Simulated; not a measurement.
# Stack of 2H-NbSTe under TaSi2As4, upper layer turned by 180° in a perpendicular field

Wanted: the out-of-plane response of the stack of 2H-NbSTe under TaSi2As4, upper layer turned by 180°. A positive field points along +c.

Method: plane-wave DFT, PBE-D3(BJ), built-in PAW, in the first sound run; inputs show where later runs differ.

## Step 1: The starting structure

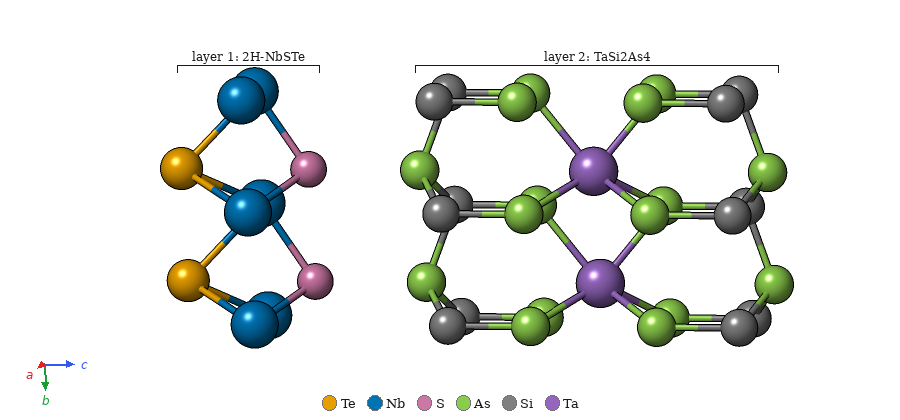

Start, viewed from the side, with the c axis across the page; tellurium orange, niobium blue, sulfur pink, arsenic green, silicon grey, tantalum purple. 1×2×1 cells are drawn. Bonds to atoms that aren't drawn are left out. Some periodic images of atoms are drawn too.

The cell holds 10 atoms: 1 Te, 1 Nb, 1 S, 4 As, 2 Si and 1 Ta. Its edges and angles: a = 3.625 Å, b = 3.625 Å, c = 62.617 Å, α = 90.0°, β = 90.0°, γ = 120.0°. Regions: layer 1: 2H-NbSTe, 3 atoms (1 Te, 1 Nb and 1 S); layer 2: TaSi2As4, 7 atoms (4 As, 2 Si and 1 Ta). Vacuum lies along c.

## Step 2: Relaxing the slab

The starting cell is a guess, so the in-plane lattice and the atoms are relaxed first, with the slab cut off from its images along the normal.

File input.yaml:

```yaml
crystal:
  lattice:
    - [3.625216, 0.0, 0.0]
    - [-1.812608, 3.1395291502, 0.0]
    - [0.0, 0.0, 62.6174629175]
  atoms:
    - { symbol: Te, position: [0.3333333333, 0.6666666667, 0.3736976701] }
    - { symbol: Nb, position: [0.0, 0.0, 0.4052447595], spin: 1.0 }
    - { symbol: S, position: [0.3333333333, 0.6666666667, 0.4284586601] }
    - { symbol: As, position: [0.3333333333, 0.6666666667, 0.4763686179] }
    - { symbol: Si, position: [0.0, 0.0, 0.488537286] }
    - { symbol: As, position: [0.0, 0.0, 0.5241503546] }
    - { symbol: Ta, position: [0.3333333333, 0.6666666667, 0.5513354739], spin: 1.0 }
    - { symbol: As, position: [0.0, 0.0, 0.5785205932] }
    - { symbol: Si, position: [0.0, 0.0, 0.6141336617] }
    - { symbol: As, position: [0.3333333333, 0.6666666667, 0.6263023299] }
  periodic: [true, true, false]
magnetization:
  spin_polarized: true
kpoints:
  mp_grid: { grid: [12, 12, 1] }
hamiltonian:
  xc: pbe
  dispersion: d3bj
scf:
  occupations: { method: fermi_dirac, width: 0.05 }
  convergence: { dr2_threshold: 1.0e-09 }
relax:
  f_tol: 0.004
  max_steps: 90
  cell: {}
output:
  write_potential: true
  write_density: true
  volumetric_format: npy
```

Launch:

```sh
> dft run input.yaml --threads 4 --pin off --max-ram 12288MiB --backend cpu --events-out ev --progress --plain --runs-dir out
```

Numbers of over 12 decimals in the logs are rounded to 6 here.

The log of the run:

```text
Warning: relax.cell: scf.convergence.dr2_threshold = 1e-9 eV is looser than the 1.50028192207e-10 eV advised for a relaxation that steers and ends on the stress (1e-10 eV for each atom of the cell: 10, times the square of relax.cell.stress_2d_tol = 0.05 N/m over 25.8 Å (the atoms' height at the walk's start and 5 Å past either face), 1.937e-2 GPa, over a crystal's default 0.05). What an SCF threshold leaves in a stress goes as its square root, and in the free energy as the threshold itself, and one threshold admits the most on a small cell: [figures from the program's tests cut] Set scf.convergence.dr2_threshold to 1.50028192207e-10 eV or tighter. [rest of the remark cut]
Engine: dft, x86_64-unknown-linux-gnu
Pseudopotentials: kind: paw
Pseudopotential: Te, paw, valence charge 16, recommended cutoff 420 eV (normal), Te.paw
Pseudopotential: Nb, paw, valence charge 13, recommended cutoff 420 eV (normal), Nb.paw
Pseudopotential: S, paw, valence charge 6, recommended cutoff 420 eV (normal), S.paw
Pseudopotential: As, paw, valence charge 15, recommended cutoff 420 eV (normal), As.paw
Pseudopotential: Si, paw, valence charge 4, recommended cutoff 420 eV (normal), Si.paw
Pseudopotential: Ta, paw, valence charge 13, recommended cutoff 420 eV (normal), Ta.paw
Functional definition: PBE
  parameter kappa = 0.804
  parameter beta = 0.066725
  exchange = pbe_x(kappa = kappa, mu = beta*pi^2/3)
  correlation = pbe_c(beta = beta)
Crystal: 10 atoms, lattice volume = 712.679 Å³
Basis set: ecut = 420 eV, 13733 PW (Γ), exchange–correlation on 50×50×864 points (8 copies of the dense FFT grid, shifted against one another)
Bands: 71, of which v1, the nominal top of the filled ones, is band 58 counted from 1 (57 counted from 0)
Symmetry: 6 space group operations
Space group: P3m1 (ITA 156), of the structure as read, at distance tolerance 8.9e-5 Å
Magnetic group: BNS 156.49 (UNI 1279), of the structure as read, at distance tolerance 8.9e-5 Å
k-points: 19 of 144 (time reversal used)
Non-local potential: Te, projectors of the file, l = 0: 2, l = 1: 2, l = 2: 2, l = 3: 2
Non-local potential: Nb, projectors of the file, l = 0: 3, l = 1: 2, l = 2: 2, l = 3: 1
Non-local potential: S, projectors of the file, l = 0: 2, l = 1: 2, l = 2: 2
Non-local potential: As, projectors of the file, l = 0: 2, l = 1: 2, l = 2: 3, l = 3: 1
Non-local potential: Si, projectors of the file, l = 0: 2, l = 1: 2, l = 2: 2
Non-local potential: Ta, projectors of the file, l = 0: 3, l = 1: 2, l = 2: 2, l = 3: 1
PAW form: soft (Blöchl's): semilocal exchange-correlation on the pseudo side does not see the compensation charge
PAW one-centre angular grid: Te, 590 points (default); XC on 64 Gauss nodes
PAW one-centre angular grid: Nb, 590 points (default); XC on 64 Gauss nodes
PAW one-centre angular grid: S, 110 points (default); XC on 64 Gauss nodes
PAW one-centre angular grid: As, 590 points (default); XC on 64 Gauss nodes
PAW one-centre angular grid: Si, 110 points (default); XC on 64 Gauss nodes
PAW one-centre angular grid: Ta, 590 points (default); XC on 64 Gauss nodes
Initial density: superposition of atomic densities (neutral atoms: chi_scale 0, normalization atom)
Starting moments: Σ|m| = 2 μB on 2 of 10 sites
Initial wavefunctions: pseudopotential atomic-orbital guess
Functional: x = pbe(κ = 0.804, μ = 0.219515), c = pbe(β = 0.066725)
SCF iter   1: F=—  HF=-43068.817083 eV  |F-HF|=—  |Δ(HF+E_count)|=         —  Δρ=1.39e-2 (↑1.39e-2 ↓1.23e-2)  dr2=1.36e1  dr2_m=5.71e-2  M=1.262 μB ∫|m|=1.579 μB  β_m=0.30  ethr=3.10e-3  ⟨swp⟩=12.8  Hψ=15160  notcnv=0  defer=22
Mixer restart at iter 1: flushing history
preconditioner: auto → LDOS  [metal: Δε(μ)=0.060 eV  Ē_g=8.209 eV  σ=0.050 eV  W_gap=0.28  n_scr=70 (ndim 8)  ℏωp=9.8 eV  f_vac=0.682  D(μ)=2.87/eV (n_scr^D=16)]
spin=Collinear: LDOS preconditioning applied to the charge; magnetization (m = ρ↑ − ρ↓) channel mixes plain (no charge-response kernel on spin).
SCF iter   2: F=—  HF=-43067.882637 eV  |F-HF|=—  |Δ(HF+E_count)|=   9.34e-1  Δρ=8.84e-3 (↑8.84e-3 ↓7.93e-3)  dr2=4.89e0  dr2_m=2.83e-2  M=1.326 μB ∫|m|=1.569 μB  β_m=0.50  ethr=3.10e-3  ⟨swp⟩=3.1  Hψ=4381  notcnv=0  defer=188
SCF iter   3: F=—  HF=-43067.673152 eV  |F-HF|=—  |Δ(HF+E_count)|=   2.09e-1  Δρ=2.26e-3 (↑2.26e-3 ↓2.21e-3)  dr2=1.58e-1  dr2_m=4.73e-3  M=1.240 μB ∫|m|=1.418 μB  β_m=0.55  ethr=3.10e-3  ⟨swp⟩=3.4  Hψ=4429  notcnv=0  defer=188
SCF iter   4: F=—  HF=-43067.699189 eV  |F-HF|=—  |Δ(HF+E_count)|=         —  Δρ=1.72e-3 (↑1.72e-3 ↓1.28e-3)  dr2=1.58e-1  dr2_m=1.08e-2  M=0.992 μB ∫|m|=1.102 μB  β_m=0.55  ethr=1.36e-4  ⟨swp⟩=5.6  Hψ=6576  notcnv=0  defer=126
SCF iter   5: F=—  HF=-43067.699412 eV  |F-HF|=—  |Δ(HF+E_count)|=   2.22e-4  Δρ=9.75e-4 (↑9.75e-4 ↓8.02e-4)  dr2=1.10e-2  dr2_m=4.29e-3  M=0.936 μB ∫|m|=1.019 μB  β_m=0.69  ethr=1.36e-4  ⟨swp⟩=2.7  Hψ=3548  notcnv=0  defer=126
SCF iter   6: F=—  HF=-43067.702130 eV  |F-HF|=—  |Δ(HF+E_count)|=   2.72e-3  Δρ=5.72e-4 (↑5.72e-4 ↓4.50e-4)  dr2=1.58e-2  dr2_m=1.52e-3  M=0.857 μB ∫|m|=0.917 μB  β_m=0.69  ethr=9.48e-6  ⟨swp⟩=3.1  Hψ=5560  notcnv=0  defer=126
SCF iter   7: F=—  HF=-43067.703226 eV  |F-HF|=—  |Δ(HF+E_count)|=   1.10e-3  Δρ=2.94e-4 (↑2.55e-4 ↓2.94e-4)  dr2=4.14e-4  dr2_m=4.82e-4  M=0.780 μB ∫|m|=0.822 μB  β_m=0.85  ethr=9.48e-6  ⟨swp⟩=2.9  Hψ=4861  notcnv=0  defer=126
SCF iter   8: F=—  HF=-43067.704092 eV  |F-HF|=—  |Δ(HF+E_count)|=   8.65e-4  Δρ=1.86e-4 (↑1.76e-4 ↓1.86e-4)  dr2=1.08e-4  dr2_m=2.05e-4  M=0.714 μB ∫|m|=0.751 μB  β_m=0.92  ethr=3.57e-7  ⟨swp⟩=3.8  Hψ=6004  notcnv=0  defer=126
SCF iter   9: F=—  HF=-43067.704728 eV  |F-HF|=—  |Δ(HF+E_count)|=   6.36e-4  Δρ=5.49e-5 (↑5.49e-5 ↓3.67e-5)  dr2=3.69e-4  dr2_m=8.48e-6  M=0.611 μB ∫|m|=0.641 μB  β_m=0.86  ethr=9.32e-8  ⟨swp⟩=4.5  Hψ=6960  notcnv=0  defer=126
SCF iter  10: F=—  HF=-43067.704733 eV  |F-HF|=—  |Δ(HF+E_count)|=   5.08e-6  Δρ=3.24e-5 (↑3.24e-5 ↓2.82e-5)  dr2=1.67e-5  dr2_m=5.34e-6  M=0.605 μB ∫|m|=0.634 μB  β_m=0.93  ethr=9.32e-8  ⟨swp⟩=3.0  Hψ=5211  notcnv=0  defer=125
SCF iter  11: F=—  HF=-43067.704772 eV  |F-HF|=—  |Δ(HF+E_count)|=   3.91e-5  Δρ=1.58e-5 (↑1.58e-5 ↓1.51e-5)  dr2=6.61e-6  dr2_m=1.18e-6  M=0.597 μB ∫|m|=0.626 μB  β_m=0.88  ethr=1.44e-8  ⟨swp⟩=3.0  Hψ=5931  notcnv=0  defer=125
SCF iter  12: F=—  HF=-43067.704772 eV  |F-HF|=—  |Δ(HF+E_count)|=   1.47e-7  Δρ=1.00e-5 (↑7.81e-6 ↓1.00e-5)  dr2=9.46e-6  dr2_m=4.32e-7  M=0.595 μB ∫|m|=0.625 μB  β_m=0.93  ethr=5.69e-9  ⟨swp⟩=3.0  Hψ=5841  notcnv=0  defer=125
[...]
Basis set: ecut = 420 eV, 13391 PW (Γ), exchange–correlation on 48×48×864 points (8 copies of the dense FFT grid, shifted against one another)
Initial wavefunctions: pseudopotential atomic-orbital guess (no wavefunctions were taken with the density)
iter 1 solved again at ethr=2.60e-7 eV; its pass at ethr=3.10e-3 eV (dr2=3.01e-4 eV) is discarded
SCF iter   1: F=—  HF=-43069.488659 eV  |F-HF|=—  |Δ(HF+E_count)|=         —  Δρ=5.97e-6 (↑5.97e-6 ↓5.89e-6)  dr2=2.17e-7  dr2_m=6.48e-10  M=0.550 μB ∫|m|=0.568 μB  β_m=0.65  ethr=2.60e-7  ⟨swp⟩=6.3  Hψ=27839  notcnv=0
eigensolver tolerance schedule: the retry pair's looser diagonalisation over-reported the residual by 1387.21 of it (diagonalisation noise at 0.13 of the residual, at the tolerance the schedule requests for it); recorded, not acted on — ethr = c·dr2/N_el stays at c = 1.0e-1
spin=Collinear: LDOS preconditioning applied to the charge; magnetization (m = ρ↑ − ρ↓) channel mixes plain (no charge-response kernel on spin).
SCF iter   2: F=—  HF=-43069.488888 eV  |F-HF|=—  |Δ(HF+E_count)|=   2.29e-4  Δρ=2.28e-6 (↑2.28e-6 ↓2.26e-6)  dr2=9.50e-8  dr2_m=9.35e-11  M=0.550 μB ∫|m|=0.568 μB  β_m=0.49  ethr=1.87e-10  ⟨swp⟩=5.0  Hψ=8328  notcnv=0
SCF iter   3: F=—  HF=-43069.488888 eV  |F-HF|=—  |Δ(HF+E_count)|=   2.33e-8  Δρ=1.15e-6 (↑1.15e-6 ↓1.13e-6)  dr2=1.03e-8  dr2_m=1.56e-11  M=0.550 μB ∫|m|=0.568 μB  β_m=0.56  ethr=8.19e-11  ⟨swp⟩=2.5  Hψ=4676  notcnv=0
SCF iter   4: F=—  HF=-43069.488888 eV  |F-HF|=—  |Δ(HF+E_count)|=   1.83e-8  Δρ=2.02e-7 (↑2.02e-7 ↓1.98e-7)  dr2=1.87e-9  dr2_m=3.54e-12  M=0.550 μB ∫|m|=0.568 μB  β_m=0.56  ethr=8.89e-12  ⟨swp⟩=3.2  Hψ=5174  notcnv=0
SCF iter   5: F=—  HF=-43069.488888 eV  |F-HF|=—  |Δ(HF+E_count)|=   1.83e-9  Δρ=5.77e-8 (↑5.77e-8 ↓5.41e-8)  dr2=2.17e-10  dr2_m=2.54e-12  M=0.550 μB ∫|m|=0.568 μB  β_m=0.60  ethr=1.61e-12  ⟨swp⟩=2.9  Hψ=4277  notcnv=0
SCF iter   6: F=-43069.488888 eV  HF=-43069.488888 eV  |F-HF|=4.58e-10  |Δ(HF+E_count)|=   1.20e-9  Δρ=2.82e-8 (↑2.82e-8 ↓2.05e-8)  dr2=1.15e-10  dr2_m=7.46e-13  M=0.550 μB ∫|m|=0.568 μB  ethr=1.00e-12  ⟨swp⟩=13.0  Hψ=19599  notcnv=0
SCF 9 converged in 6 iterations: F = -43069.488888 eV  dr2 = 1.15e-10
relax step   9: F+E_penalty+E_count = -43069.48888797 eV  Δ(F+E_penalty+E_count) = +6.735e-4 eV  max|allowed force component| = 1.210e-3 eV/Å  Δτ_max = 0.0000 Å  P = -0.002 N/m  Ω = 697.091 Å³  fix = [c, alpha, beta]  reactions: c -0.000 N/m  stress off target by 1.85e-3 N/m on what of the cell is left free  SCF on the basis re-selected at this cell (its energy is not comparable with the rows above)  (6 SCF iters)
basis re-selected at this cell: Δ(F+E_penalty+E_count) = +6.735e-4 eV, ΔP = -0.007 N/m vs the last step (what re-selecting the basis moved, of the pressure what is left beyond the Pulay correction that the steps carried, after the strain that the cell walked since its last selection, with what the two solves' SCF thresholds leave and, on support functions, any second-order correction that the steps lacked; it is no measure of the basis error at this ecutwfc). The dense FFT grid was sized anew with the basis: this SCF ran on 24×24×432 points, the steps before it on 25×25×432, so part of this shift can come from that change (see relax.cell in the input reference). [rest of the remark cut]
WARN: The output density's exchange-correlation potential varies sharply where the density is thin. Do not read a vacuum level from v_tot or v_xc, or from such a field of the output density. On a cell that repeats whose density bears no net charge and no dipole along the vacuum's axis use v_es (v_loc + v_h of the components); under efield.dipole_correction with no amplitude use v_es + v_field, which holds any externa [...]
SCF converged after 6 iterations
Magnetization: 0.5496 μB (58.2748 up, 57.7252 down)
Absolute magnetization: 0.5687 μB (∫|ρ↑−ρ↓|, with the PAW one-centre terms)
Spin contamination: 0.0500 ħ² per cell (⟨S²⟩ above its minimum at these occupations)
Per-site moments (μB) at R_I (Å): [(0.0038918, 1.169002), (0.260623, 1.023424), (0.034961, 1.023424), (0.000985245, 0.969912), (0.00105293, 0.967381), (0.000380129, 0.967381), (0.0073589, 1.068023), (1.2165894308168479e-5, 0.964561), (0.000371522, 0.964561), (0.000229317, 0.970288)]
Free energy (F): -43069.488888 eV
Harris-Foulkes:  -43069.488888 eV  (|F-HF|=4.58e-10)
Internal energy: -43069.443464 eV  (E = F + TS)
E sigma→0 (E₀):  -43069.466176 eV
Entropy (-TS):   -0.045424 eV (-4.542 meV/atom)
Fermi energy:    -4.935139 eV
--- Per-component energies (eV) ---
  E_band       = -3228.527259
  E_kinetic    = 1544.571544
  E_local      = -1014912.560636  (includes V_loc(G=0)·N_el)
  E_nonlocal   = -2778.113426
  E_hartree    = 506810.960794
  E_xc         = -1044.384279
  E_vxc        = -1021.404343  (∫ρ·V_xc dr)
  E_paw        = -25099.426827  (= ΣΔE_a)
  E_vpaw       = 317.058011  (= ΣTr[D̂ρ^β])
  E_aug_tail   = -0.000003  (compensation charges beyond the density's cutoff)
  E_ewald      = 492413.293272
  E_disp       = -3.783902  (pairwise vdW)
  E_smearing   = -0.045424  (= −TS)
  E_closure    = 0.000000  (closes the sum)
  Σ components = -43069.488888   (vs F -43069.488888, Δ=0.00e0)
--- Forces (eV/Å), atoms counted from 1 ---
  atom   1  Te     0.00000000    -0.00000000    -0.00013778
  atom   2  Nb     0.00000000     0.00000000     0.00120968
  atom   3  S      0.00000000     0.00000000    -0.00095514
  atom   4  As    -0.00000000    -0.00000000    -0.00116481
  atom   5  Si     0.00000000    -0.00000000    -0.00033271
  atom   6  As    -0.00000000     0.00000000     0.00064303
  atom   7  Ta    -0.00000000     0.00000000     0.00072225
  atom   8  As    -0.00000000     0.00000000     0.00018075
  atom   9  Si     0.00000000    -0.00000000    -0.00016710
  atom  10  As    -0.00000000     0.00000000     0.00000177
  max |Σ_I F_I| component: 5.15e-8 eV/Å
--- 2D stress c σ (N/m, compression-positive) ---
       -0.001847       0.000000      -0.000000
        0.000000      -0.001847      -0.000000
       -0.000000      -0.000000      -0.000000
  P = ½ c Tr σ = -0.0018 N/m
--- Band table (eV; the first three rows and the last of 38) ---
  k-point 0 ↑: bands = [... 54 lower, -5.4599, -5.0844, -5.0844, -4.7331, -3.8639, -2.3418, -2.3418, -2.2405, ... 9 higher]
  k-point 1 ↑: bands = [... 54 lower, -5.6488, -5.2884, -5.2366, -4.7085, -4.0256, -2.4827, -2.2458, -2.2440, ... 9 higher]
  k-point 2 ↑: bands = [... 54 lower, -5.8747, -5.7331, -5.5936, -4.8248, -4.4713, -2.9511, -2.7289, -2.6148, ... 9 higher]
  k-point 18 ↓: bands = [... 54 lower, -6.7641, -6.2648, -5.6757, -4.6265, -4.1805, -3.4804, -3.3736, -3.0712, ... 9 higher]
  the weakly bound empty levels are not read free of the cell's end (no_gap_told)
--- Relaxed structure (8 steps of the walk, 8 accepted, 1 SCFs on fresh bases) ---
  F+E_penalty+E_count = -43069.48888797 eV   max|allowed force component| = 1.210e-3 eV/Å   (the final SCF, on the basis selected at the relaxed cell)
  cell:  # Å, volume = 697.0910 Å³
    - [3.585351, 0.0, 0]
    - [-1.792676, 3.105005, 0]
    - [0, 0, 62.6174629175]
  atoms:
    - { symbol: Te, position: [0.333333, 0.666667, 0.367495] }
    - { symbol: Nb, position: [0, -3.700743415524895e-17, 0.398406] }
    - { symbol: S, position: [0.333333, 0.666667, 0.420248] }
    - { symbol: As, position: [0.333333, 0.666667, 0.474276] }
    - { symbol: Si, position: [0, -3.700743415524895e-17, 0.492086] }
    - { symbol: As, position: [0, -3.700743415524895e-17, 0.529538] }
    - { symbol: Ta, position: [0.333333, 0.666667, 0.554375] }
    - { symbol: As, position: [0, -3.700743415524895e-17, 0.579267] }
    - { symbol: Si, position: [0, -3.700743415524895e-17, 0.616610] }
    - { symbol: As, position: [0.333333, 0.666667, 0.634450] }
```

The job ended after 7.8 min (4 threads of Intel Xeon Platinum 8488C (Sapphire Rapids), shared host; peak memory 2.5 GiB).

Relaxation path:

```csv
step,energy less that of the first step (eV),largest force component (eV/Å),volume (Å³)
1,0.0000,3.3022,712.68
2,-1.5302,1.1276,704.09
3,-1.7100,0.3258,696.02
4,-1.7707,0.2617,699.23
5,-1.7837,0.0809,697.99
6,-1.7844,0.0621,696.34
7,-1.7848,0.0167,697.05
8,-1.7848,0.0012,697.09
9*,-1.7841,0.0012,697.09
```

Relaxation steps marked * repeat the geometry before them on a plane-wave basis chosen anew for their cell, so energy and pressure can jump there.

Forces are held to the 6 operations that the run works with; a distortion that breaks them can't arise in this run.

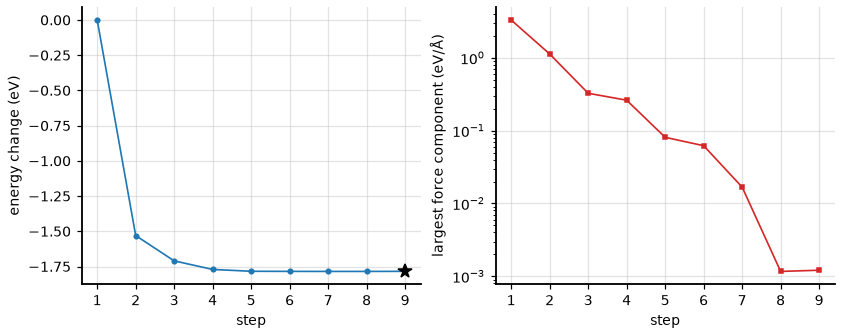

Energy and largest force along the relaxation. Stars mark steps on a basis chosen anew.

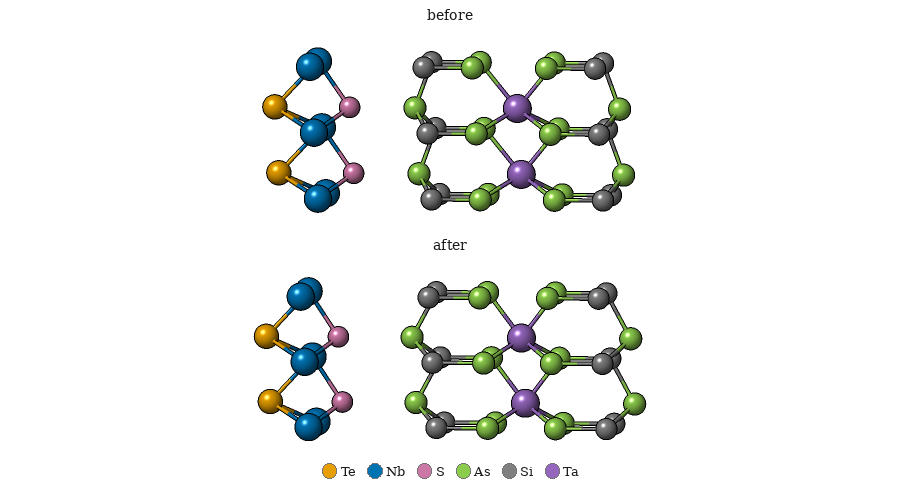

Before and after, at one scale. Bonds to atoms that aren't drawn are left out.

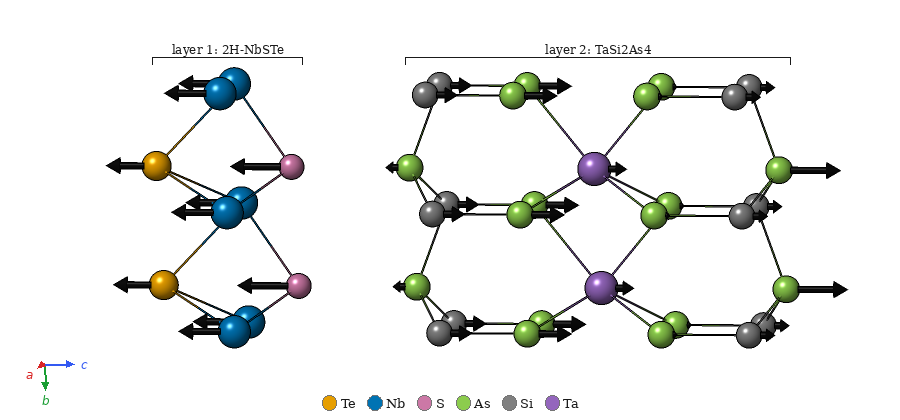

Displacements in the relaxation, exaggerated, measured against the changing cell; the longest in the cell stands for 0.51 Å. Bonds to atoms that aren't drawn are left out. 1×2×1 cells are drawn. Some periodic images of atoms are drawn too.

```csv
cell as run,before,after,change
a (Å),3.625,3.585,-1.1 %
b (Å),3.625,3.585,-1.1 %
```

The atoms that moved most (Å, along periodic axes as changes of fractional coordinates times the final cell, across vacuum about the mean position):

```csv
atom,dx,dy,dz,length
S3,0.000,0.000,-0.514,0.514
As10,0.000,0.000,0.510,0.510
Nb2,0.000,0.000,-0.428,0.428
Te1,0.000,0.000,-0.388,0.388
As6,0.000,0.000,0.337,0.337
Si5,0.000,0.000,0.222,0.222
Ta7,0.000,0.000,0.190,0.190
Si9,0.000,0.000,0.155,0.155
```

The relaxed structure:

```cif
data_structure
_symmetry_space_group_name_H-M 'P 1'
_symmetry_Int_Tables_number 1
_cell_length_a 3.5854
_cell_length_b 3.5854
_cell_length_c 62.6175
_cell_angle_alpha 90.000
_cell_angle_beta 90.000
_cell_angle_gamma 120.000
_cell_volume 697.09
loop_
_atom_site_label
_atom_site_type_symbol
_atom_site_fract_x
_atom_site_fract_y
_atom_site_fract_z
_atom_site_occupancy
Te1 Te 0.33333 0.66667 0.36749 1
Nb2 Nb 0.00000 0.00000 0.39841 1
S3 S 0.33333 0.66667 0.42025 1
As4 As 0.33333 0.66667 0.47428 1
Si5 Si 0.00000 0.00000 0.49209 1
As6 As 0.00000 0.00000 0.52954 1
Ta7 Ta 0.33333 0.66667 0.55438 1
As8 As 0.00000 0.00000 0.57927 1
Si9 Si 0.00000 0.00000 0.61661 1
As10 As 0.33333 0.66667 0.63445 1
```

Numbers from this step:

| Quantity | Value |
| --- | --- |
| energy at zero smearing | -43069.4662 eV |
| total moment | 0.5496 μB |

(Continued in part 2 of 4.)

[Logs are printed without paths, hosts, clocks, repeated set-up lines and the standing remarks that a program may print on its own settings, such as how far it seeks lower states.]

[Hosts, paths, dates, database ids (printed as entryN), source tags and the programs' standing remarks are cut or masked in the printed files.]

[Maps of the electrostatic potential energy from the program leave out the sawtooth potential of an applied field or a dipole correction, so their vacuum need not be flat; planar profiles and work functions include it.]
